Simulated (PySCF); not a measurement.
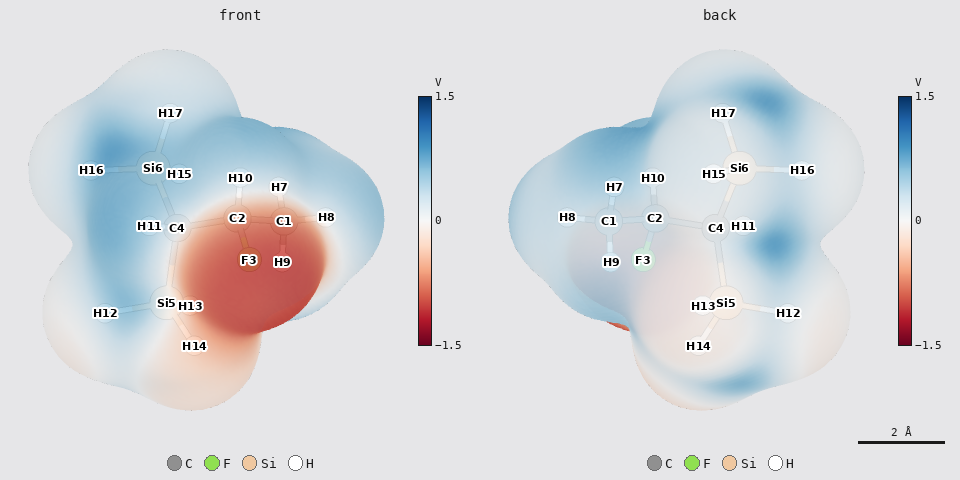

*C₃H₁₁FSi₂ (SMILES C[C@H](F)C([SiH3])[SiH3]). The molecular electrostatic potential painted on the density surface at 0.001 e/bohr³, seen from the front and from behind; red is negative and blue positive.*

Geometry: GFN2-xTB.

These are results of B3LYP/def2-SVPD, SCF density, gas phase (PySCF 2.14.0), not measurements.

```xyz
17

C     0.8857   -1.5475   -0.5765
C     0.2651   -1.0302    0.7088
F    -0.7273   -1.9306    1.0958
C    -0.3442    0.3585    0.6114
Si   -1.8127    0.4370   -0.6115
Si    0.9763    1.6970    0.3162
H     1.7355   -0.9293   -0.8506
H     1.2227   -2.5724   -0.4336
H     0.1530   -1.5318   -1.3792
H     1.0053   -1.0723    1.5218
H    -0.7719    0.5642    1.6000
H    -2.5678    1.6526   -0.3021
H    -1.3174    0.5233   -1.9898
H    -2.6670   -0.7380   -0.4697
H     1.4260    1.6933   -1.0777
H     0.4013    3.0010    0.6429
H     2.1305    1.4371    1.1838
```

Q: Where is the surface potential most negative and most positive?

A: The most negative region (about −1.0 V, or −23 kcal/mol for a unit charge) lies over F3, the most positive (about +0.8 V, or +18 kcal/mol for a unit charge) over Si5, Si6 and H7.

The TDDFT B3LYP/def2-SVPD run behind this (17 atoms in its input) took 75 s of wall time on one thread of Arm Neoverse N1, with a peak memory of 0.88 GiB. The host was shared with other jobs.
